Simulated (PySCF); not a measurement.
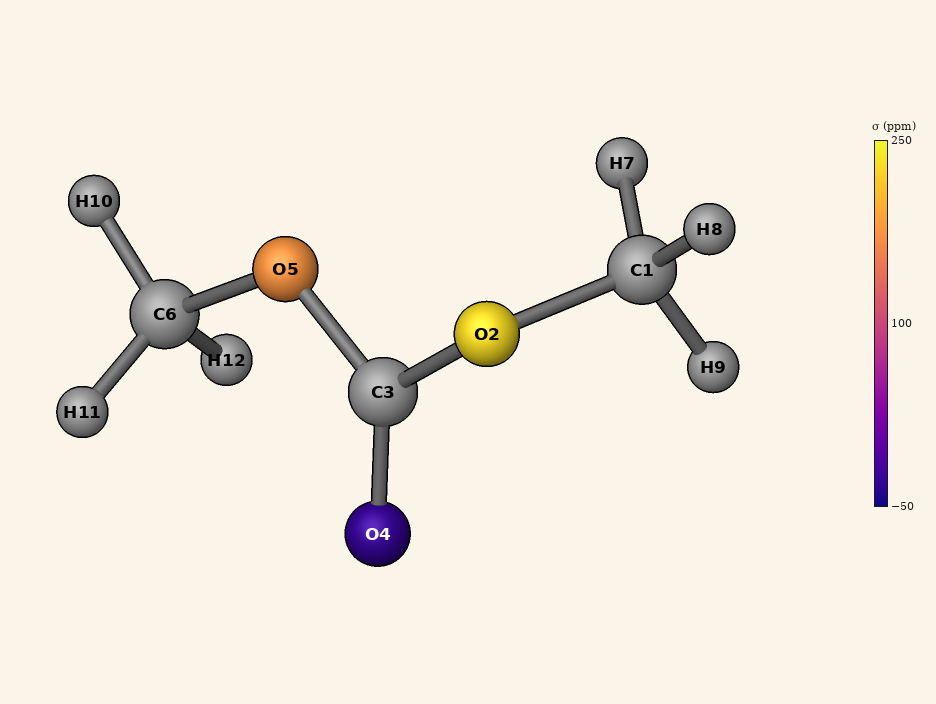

Atoms are coloured by their isotropic NMR shieldings (O only, the others grey). Geometry: an image of a reaction path computed with GFN2-xTB, not a minimum. Level of theory: GIAO PBE0/pcSseg-1 NMR shielding, non-relativistic, gas phase (PySCF 2.14.0).

List the isotropic NMR shieldings of the O atoms.

| atom | σ (ppm) |
| --- | --- |
| O2 | 230.4 |
| O4 | −26.7 |
| O5 | 174.3 |

The PBE0/pcSseg-1 NMR shielding run behind this (12 atoms in its input) needed 8.3 s of wall time on one thread of Arm Neoverse V1, with a peak memory of 0.64 GiB. The host was shared with other jobs, which can slow a run.
